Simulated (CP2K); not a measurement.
**GaH2ClO (SMILES [OH][GaH][Cl]): GFN1-xTB**

What is the vertical ionisation energy of GaH2ClO at GFN1-xTB? 

Program for the calculation: CP2K 2026.2.

10 further runs of the same task are left out: 6 that didn't finish, 4 set aside as unsound or not needed.

### 1 The structure to begin with

GaH2ClO: 5 atoms, total charge 0, spin state singlet. SMILES: `[OH][GaH][Cl]`. Geometry: relaxed at PBE0-D4/def2-TZVP. This is one conformer, not always the lowest.

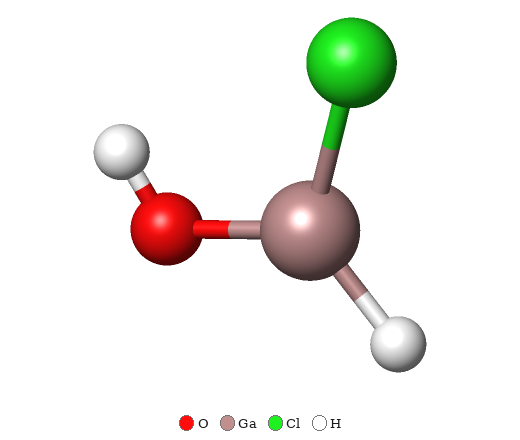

The structure, seen from a chosen angle (oxygen red, gallium pink, chlorine green, hydrogen white).

### 2 The energy at GFN1-xTB

File molecule.pdb:

```
HETATM    1 O    MOL A   1      -1.152   0.516  -0.497  1.00  0.00           O
HETATM    2 Ga   MOL A   1       0.470   0.208   0.146  1.00  0.00          GA
HETATM    3 Cl   MOL A   1       0.928  -1.857   0.505  1.00  0.00          CL
HETATM    4 H    MOL A   1      -1.672  -0.282  -0.622  1.00  0.00           H
HETATM    5 H    MOL A   1       1.477   1.341   0.427  1.00  0.00           H
END
```

File molecule.inp:

```
&global
   project molecule
   run_type ENERGY
   print_level MEDIUM
&end global

&force_eval
   method QS
   &dft
      &qs
         method XTB
         eps_default 1.0E-10
         &xtb
            gfn_type 1
            check_atomic_charges F
         &end xtb
      &end qs
      &poisson
         periodic NONE
         poisson_solver ANALYTIC
      &end poisson
      ! self-consistent field
      &scf
         scf_guess ATOMIC
         eps_scf 1.0E-07
         max_scf 100
         added_mos 2
         &diagonalization
            algorithm STANDARD
         &end diagonalization
         &mixing
            method BROYDEN_MIXING
            alpha 0.2
            nbuffer 8
         &end mixing
         &smear ON
            method FERMI_DIRAC
            electronic_temperature [K] 300
         &end smear
      &end scf
      &print
         &moments
            periodic F
            reference COM
            max_moment 1
         &end moments
         &mo ON
            energies T
            occupation_numbers T
            ndigits 6
            &each
               qs_scf 0
            &end each
            add_last NUMERIC
         &end mo
         &hirshfeld OFF
         &end hirshfeld
      &end print
   &end dft
   ! atoms, cell and kinds
   &subsys
      &cell
         abc 19.1 19.2 17.1
         periodic NONE
      &end cell
      &topology
         coord_file_name molecule.pdb
         coord_file_format PDB
         conn_file_format OFF
         &center_coordinates
         &end center_coordinates
      &end topology
   &end subsys
&end force_eval
```

Started as:

```console
OMP_NUM_THREADS=1 cp2k.psmp -i molecule.inp -o molecule.out
```

Output:

```text
CP2K| version string:                                       CP2K version 2026.2
[...]
 GLOBAL| Method name                                                        CP2K
[...]
 GLOBAL| Run type                                                         ENERGY
[...]
                             - Atoms:                                          5
[...]
                             - Spherical basis functions:                     26
[...]
 Number of electrons:                                                         18
[...]
     1 NoMix/Diag. 0.20E+00    0.0     1.07865433       -11.3074069261 -1.13E+01
[...]
    47 Broy./Diag. 0.20E+00    0.0     0.00000004       -11.4446665452  2.05E-07
  *** SCF run converged in    47 steps ***
[...]
  Fermi energy:                                                -0.24154812158476
[...]
 TB_DIPOLE| Moment [Debye]          0.38065723      -0.08241967       0.15280386
 TB_DIPOLE| Derivative [a.u.]       0.00000000       0.00000000       0.00000000
[...]
 ENERGY| Total FORCE_EVAL ( QS ) energy [hartree]            -11.444666545201455
[...]
```

Wall time 0.3 s (1 thread of Arm Neoverse V2, shared host).

### 3 The doublet cation, same level

molecule.pdb is that of step 2.

File qs.inp:

```
&global
  project qs
  run_type ENERGY
  print_level MEDIUM
&end global
&force_eval
  method QS
  &dft
    charge 1
    multiplicity 2
    uks T
    &qs
      method XTB
      eps_default 1.0E-10
      &xtb
        gfn_type 1
        check_atomic_charges F
      &end xtb
    &end qs
    # no periodic images
    &poisson
      periodic NONE
      poisson_solver ANALYTIC
    &end poisson
    # self-consistent field
    &scf
      scf_guess ATOMIC
      eps_scf 1.0E-07
      max_scf 100
      added_mos 2
      &diagonalization
        algorithm STANDARD
      &end diagonalization
      &mixing
        method BROYDEN_MIXING
        alpha 0.2
        nbuffer 8
      &end mixing
      &smear ON
        method FERMI_DIRAC
        electronic_temperature [K] 300
        fixed_magnetic_moment 1.0
      &end smear
    &end scf
    &print
      &moments
        periodic F
        reference COM
        max_moment 1
      &end moments
      &mo ON
        energies T
        occupation_numbers T
        ndigits 6
        &each
          qs_scf 0
        &end each
        add_last NUMERIC
      &end mo
      &hirshfeld OFF
      &end hirshfeld
    &end print
  &end dft
  &subsys
    # vacuum box
    &cell
      abc 19.1 19.2 17.1
      periodic NONE
    &end cell
    &topology
      coord_file_name molecule.pdb
      coord_file_format PDB
      conn_file_format OFF
      &center_coordinates
      &end center_coordinates
    &end topology
  &end subsys
&end force_eval
```

Started as:

```console
OMP_NUM_THREADS=1 cp2k.psmp -i qs.inp > qs.out 2>&1
```

Output:

```text
CP2K| version string:                                       CP2K version 2026.2
[...]
 GLOBAL| Method name                                                        CP2K
[...]
 GLOBAL| Run type                                                         ENERGY
[...]
                             - Atoms:                                          5
[...]
                             - Spherical basis functions:                     26
[...]
 Number of electrons:                                                          9
[...]
     1 NoMix/Diag. 0.20E+00    0.0     0.70358163       -10.7105528544 -1.07E+01
[...]
    61 Broy./Diag. 0.20E+00    0.0     0.00000006       -10.8727902507  7.19E-08
  *** SCF run converged in    61 steps ***
[...]
  Fermi energy:                                                -0.57481773680766
[...]
 TB_DIPOLE| Moment [Debye]          1.65794600      -1.13955807       0.73289353
 TB_DIPOLE| Derivative [a.u.]       0.00000000       0.00000000       0.00000000
[...]
 ENERGY| Total FORCE_EVAL ( QS ) energy [hartree]            -10.872790250678145
[...]
```

Wall time 0.34 s (1 thread of Arm Neoverse V2, shared host).

### 4 What came out

At GFN1-xTB:

```
                                                  quantity         value
                             singlet GaH2ClO: total energy  -11.44467 Eh
singlet GaH2ClO: dipole moment (from atomic charges alone)        0.42 D
                              singlet GaH2ClO: HOMO energy     -12.65 eV
                              singlet GaH2ClO: LUMO energy      -5.68 eV
                            singlet GaH2ClO: HOMO–LUMO gap       6.97 eV
                        singlet GaH2ClO: dispersion energy  -2.85 kJ/mol
                              doublet cation: total energy  -10.87279 Eh
        doublet cation: HOMO energy (highest over α and β)     -18.58 eV
         doublet cation: LUMO energy (lowest over α and β)     -18.58 eV
                         doublet cation: dispersion energy  -2.85 kJ/mol
        vertical ionisation energy (to the doublet cation)     15.562 eV
```

In words: Removing an electron at fixed nuclei costs 15.56 eV (1501 kJ/mol). No empirical shift is applied, and without it xTB methods put this difference several eV too high. The dipole (singlet GaH2ClO) comes from point charges on the atoms alone, without atomic dipoles, so it is partial.
